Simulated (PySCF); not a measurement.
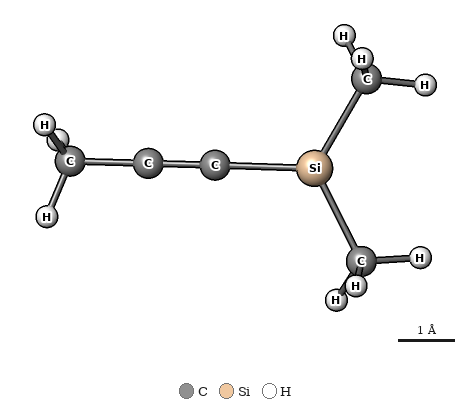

Figure 1. The starting structure (ball-and-stick view, seen at a tilt). Bond lengths as drawn: C–C 1.21 to 1.42 Å, C–H 1.09 Å and C–Si 1.81 to 1.88 Å.

**Run report: C5H9Si (charge +1), geometry relaxation**

C5H9Si, charge +1, computed with PBE0-D3(BJ)/def2-SVP geometry optimisation, gas phase (PySCF 2.14.0).

The program's output:
```
step   0  E = -484.54950908  max force = 0.053321
step   1  E = -484.55440791  max force = 0.002961
step   2  E = -484.55465000  max force = 0.001759
step   3  E = -484.55473473  max force = 0.001435
step   4  E = -484.55480263  max force = 0.001127
step   5  E = -484.55481854  max force = 0.000807
step   6  E = -484.55483169  max force = 0.000264
optimisation converged
```

Trajectory as extended XYZ (Å, eV, eV/Å), 7 frames, from step=0 to step=6:
```
15
Properties=species:S:1:pos:R:3:forces:R:3 step=0 energy=-13185.26374
C     3.7607   -0.0702   -0.2442    0.0189   0.1391  -0.0038
C     2.3738    0.0765    0.0410    0.6887  -0.1111  -0.1409
C     1.1901    0.2006    0.2839   -2.7419   0.2887   0.5633
Si   -0.5767    0.3912    0.6384    0.5916  -0.0145  -0.0578
C    -1.4299   -0.8958    1.7071    0.2765   0.5860  -0.8038
C    -1.4735    1.8910   -0.0495    0.3057  -0.9784   0.1708
H     4.1492    0.8430   -0.6948    0.2106   0.2860  -0.1789
H     3.9092   -0.8989   -0.9371    0.1074  -0.3271  -0.2444
H     4.3100   -0.2779    0.6743    0.2483  -0.1204   0.3051
H    -1.0574   -1.8983    1.4961    0.3076  -0.2995  -0.1332
H    -2.5097   -0.9000    1.5561   -0.3561   0.1652  -0.1140
H    -1.2495   -0.7050    2.7649    0.1995   0.2160   0.4672
H    -1.1143    2.1448   -1.0470    0.3037   0.0186  -0.3300
H    -1.3093    2.7651    0.5803    0.1938   0.3348   0.3968
H    -2.5502    1.7312   -0.1109   -0.3543  -0.1833   0.1035
15
Properties=species:S:1:pos:R:3:forces:R:3 step=1 energy=-13185.39704
C     3.7354   -0.1617   -0.1537    0.0842   0.0035  -0.0324
C     2.3384   -0.0301    0.1414   -0.1523  -0.0127   0.0643
C     1.1411    0.0809    0.3955   -0.1450   0.1032  -0.0440
Si   -0.5798    0.3882    0.6284    0.0547  -0.0123   0.0335
C    -1.5727   -0.7767    1.6474    0.0818   0.0194  -0.0705
C    -1.3077    1.8977   -0.1275   -0.0630  -0.0931   0.0290
H     4.1247    0.7597   -0.6140    0.0125  -0.0140   0.0007
H     3.8933   -0.9993   -0.8542   -0.0055   0.0029   0.0146
H     4.3066   -0.3756    0.7641   -0.0129  -0.0105   0.0052
H    -1.2324   -1.8117    1.4772    0.0054   0.0322   0.0227
H    -2.6519   -0.7009    1.4473    0.0286   0.0475  -0.0212
H    -1.4075   -0.5564    2.7199    0.0272   0.0174  -0.0548
H    -0.8637    2.1127   -1.1126    0.0379  -0.0350   0.0384
H    -1.1009    2.7714    0.5202    0.0250  -0.0651   0.0058
H    -2.4003    1.8010   -0.2234    0.0214   0.0164   0.0086
15
Properties=species:S:1:pos:R:3:forces:R:3 step=2 energy=-13185.40363
C     3.7275   -0.1721   -0.1441    0.0182   0.0092  -0.0070
C     2.3274   -0.0192    0.1357    0.0040  -0.0355   0.0325
C     1.1301    0.1024    0.3804    0.0581   0.0905  -0.0793
Si   -0.5826    0.3997    0.6166   -0.0160  -0.0327   0.0321
C    -1.5469   -0.7718    1.6359   -0.0282  -0.0374  -0.0169
C    -1.3261    1.8971   -0.1257   -0.0693  -0.0180  -0.0197
H     4.1393    0.7395   -0.6038    0.0004  -0.0046   0.0016
H     3.8797   -1.0158   -0.8378   -0.0057  -0.0054   0.0061
H     4.2823   -0.3917    0.7824   -0.0079  -0.0075   0.0036
H    -1.1980   -1.8029    1.4656   -0.0047   0.0059   0.0187
H    -2.6271   -0.6991    1.4433    0.0007   0.0066   0.0104
H    -1.3701   -0.5445    2.7036    0.0069   0.0086   0.0034
H    -0.8803    2.1156   -1.1083    0.0166   0.0036   0.0076
H    -1.1143    2.7628    0.5291    0.0160  -0.0022   0.0088
H    -2.4183    1.7992   -0.2168    0.0110   0.0189  -0.0017
15
Properties=species:S:1:pos:R:3:forces:R:3 step=3 energy=-13185.40594
C     3.7304   -0.1784   -0.1394   -0.0090   0.0117   0.0011
C     2.3290   -0.0077    0.1262    0.0270  -0.0484   0.0307
C     1.1309    0.1223    0.3622    0.0274   0.0738  -0.0583
Si   -0.5839    0.4031    0.6076   -0.0057  -0.0328   0.0111
C    -1.5382   -0.7714    1.6314   -0.0095  -0.0319   0.0016
C    -1.3410    1.8966   -0.1253   -0.0289   0.0015  -0.0203
H     4.1601    0.7251   -0.5981   -0.0012   0.0002   0.0007
H     3.8776   -1.0276   -0.8273   -0.0021  -0.0054   0.0012
H     4.2707   -0.4026    0.7946   -0.0016  -0.0034   0.0005
H    -1.1878   -1.8021    1.4658   -0.0059  -0.0082   0.0097
H    -2.6195   -0.6994    1.4462   -0.0035  -0.0009   0.0055
H    -1.3537   -0.5374    2.6963    0.0014   0.0061   0.0174
H    -0.8946    2.1214   -1.1060    0.0030   0.0138  -0.0044
H    -1.1245    2.7567    0.5351    0.0075   0.0156   0.0071
H    -2.4330    1.8007   -0.2133    0.0012   0.0082  -0.0035
15
Properties=species:S:1:pos:R:3:forces:R:3 step=4 energy=-13185.40778
C     3.7314   -0.1944   -0.1262   -0.0230   0.0092   0.0037
C     2.3293    0.0070    0.1137    0.0245  -0.0541   0.0297
C     1.1300    0.1568    0.3304   -0.0026   0.0580  -0.0413
Si   -0.5878    0.4146    0.5873   -0.0083  -0.0318   0.0048
C    -1.5131   -0.7741    1.6242    0.0003   0.0118   0.0147
C    -1.3698    1.9048   -0.1294    0.0410   0.0067   0.0057
H     4.1905    0.6955   -0.5828   -0.0012   0.0038  -0.0005
H     3.8705   -1.0524   -0.8049    0.0038  -0.0007  -0.0030
H     4.2476   -0.4255    0.8196    0.0065   0.0024  -0.0028
H    -1.1554   -1.8027    1.4632   -0.0005  -0.0036  -0.0105
H    -2.5976   -0.7115    1.4558   -0.0086  -0.0116   0.0034
H    -1.3148   -0.5298    2.6849   -0.0053   0.0041   0.0073
H    -0.9281    2.1443   -1.1089   -0.0112   0.0060  -0.0086
H    -1.1483    2.7581    0.5393   -0.0069   0.0093   0.0001
H    -2.4617    1.8084   -0.2102   -0.0086  -0.0094  -0.0028
15
Properties=species:S:1:pos:R:3:forces:R:3 step=5 energy=-13185.40821
C     3.7323   -0.1976   -0.1229   -0.0109   0.0068  -0.0011
C     2.3301    0.0079    0.1117    0.0059  -0.0415   0.0266
C     1.1305    0.1648    0.3217   -0.0046   0.0287  -0.0244
Si   -0.5880    0.4154    0.5827   -0.0087  -0.0105   0.0019
C    -1.5101   -0.7736    1.6235    0.0083   0.0121   0.0133
C    -1.3737    1.9056   -0.1305    0.0296   0.0100   0.0052
H     4.1949    0.6907   -0.5789   -0.0007   0.0028  -0.0007
H     3.8716   -1.0567   -0.8003    0.0028   0.0015  -0.0018
H     4.2453   -0.4290    0.8246    0.0041   0.0026  -0.0017
H    -1.1511   -1.8020    1.4631    0.0006  -0.0018  -0.0060
H    -2.5954   -0.7140    1.4582   -0.0004  -0.0056  -0.0021
H    -1.3098   -0.5264    2.6835   -0.0037  -0.0001  -0.0010
H    -0.9353    2.1489   -1.1107   -0.0090   0.0004  -0.0035
H    -1.1528    2.7584    0.5395   -0.0084   0.0009  -0.0030
H    -2.4657    1.8070   -0.2092   -0.0050  -0.0062  -0.0018
15
Properties=species:S:1:pos:R:3:forces:R:3 step=6 energy=-13185.40857
C     3.7321   -0.2037   -0.1168    0.0064   0.0012  -0.0045
C     2.3298    0.0043    0.1127   -0.0124  -0.0125   0.0136
C     1.1300    0.1727    0.3128   -0.0054   0.0022  -0.0095
Si   -0.5889    0.4195    0.5768    0.0090   0.0060   0.0023
C    -1.5030   -0.7720    1.6222   -0.0006   0.0069   0.0043
C    -1.3796    1.9089   -0.1332    0.0037   0.0044   0.0029
H     4.1964    0.6842   -0.5724   -0.0012   0.0007   0.0000
H     3.8732   -1.0631   -0.7935    0.0006   0.0021   0.0003
H     4.2433   -0.4345    0.8318    0.0000   0.0012   0.0001
H    -1.1397   -1.7988    1.4607    0.0030   0.0020   0.0001
H    -2.5893   -0.7192    1.4602    0.0027   0.0003  -0.0029
H    -1.3012   -0.5224    2.6814   -0.0010  -0.0025  -0.0043
H    -0.9468    2.1564   -1.1149   -0.0005  -0.0049   0.0007
H    -1.1622    2.7621    0.5376   -0.0047  -0.0048  -0.0027
H    -2.4716    1.8050   -0.2093    0.0004  -0.0023  -0.0003
```

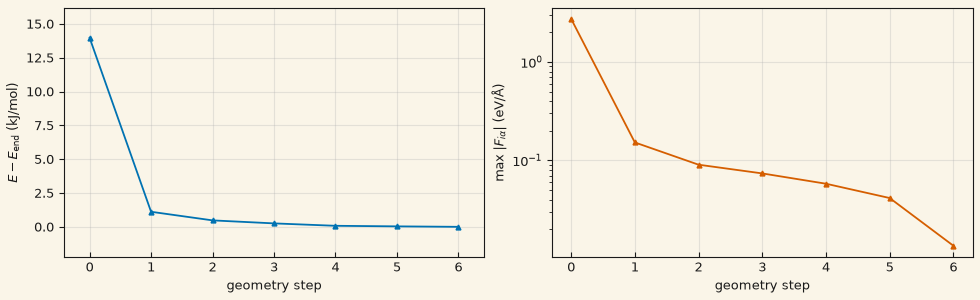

Figure 2. Progress of the relaxation, step by step (steps are counted from 0).

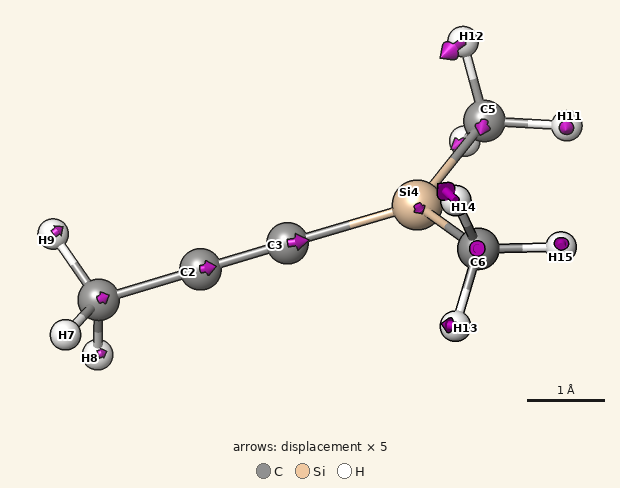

Figure 3. The starting structure with the displacements as pink arrows, magnified 5 times (ball-and-stick view, seen at a tilt). The two geometries are laid on each other by the best rigid fit. Over 6 geometry steps the energy falls by 14.0 kJ/mol. The largest force component goes from 2.7 to 0.014 eV/Å. The largest moves after the best rigid fit, 0.11 Å, are those of H12 and H14. Largest moves by element: H 0.11 Å, C 0.06 Å, Si 0.03 Å. Among the contacts that change: C3–Si4 1.812 → 1.756 Å, Si4–C5 1.878 → 1.830 Å, C5–H12 1.090 → 1.107 Å, C2–C3 1.215 → 1.228 Å. Among the angles that change: Si4–C6–H14 110.9° → 107.9°, H13–C6–H15 107.9° → 110.5°. (Atoms are counted from 1 in the order of the input.)

This output came from the following input.

The input:
```
{"job": {"xc": "PBE0", "basis": "def2-SVP", "d3": "d3bj", "grid": 1, "kind": "geom"}, "charge": 1, "multiplicity": 1}
C      3.760696    -0.070244    -0.244232
C      2.373837     0.076485     0.040980
C      1.190065     0.200617     0.283901
Si    -0.576724     0.391253     0.638414
C     -1.429855    -0.895748     1.707115
C     -1.473481     1.890993    -0.049521
H      4.149225     0.842965    -0.694840
H      3.909173    -0.898914    -0.937118
H      4.309998    -0.277936     0.674297
H     -1.057348    -1.898296     1.496116
H     -2.509652    -0.900019     1.556130
H     -1.249545    -0.705038     2.764927
H     -1.114323     2.144790    -1.046990
H     -1.309271     2.765101     0.580335
H     -2.550196     1.731216    -0.110904
```

The first line tells a small driver script what to run in PySCF; the rest is the geometry in Å.

Run as:
```bash
OMP_NUM_THREADS=1 python <driver script> task.json out
```

Key numbers:

| quantity | value |
| --- | --- |
| outcome | converged |
| total energy | −484.554832 hartree |
| point group | C1 |
| hardware | 1 CPU thread, shared host |
| wall time | 39 s |
| peak memory | 0.61 GiB |

Hardware: one thread of Arm Neoverse V2. The machine was shared with other jobs.
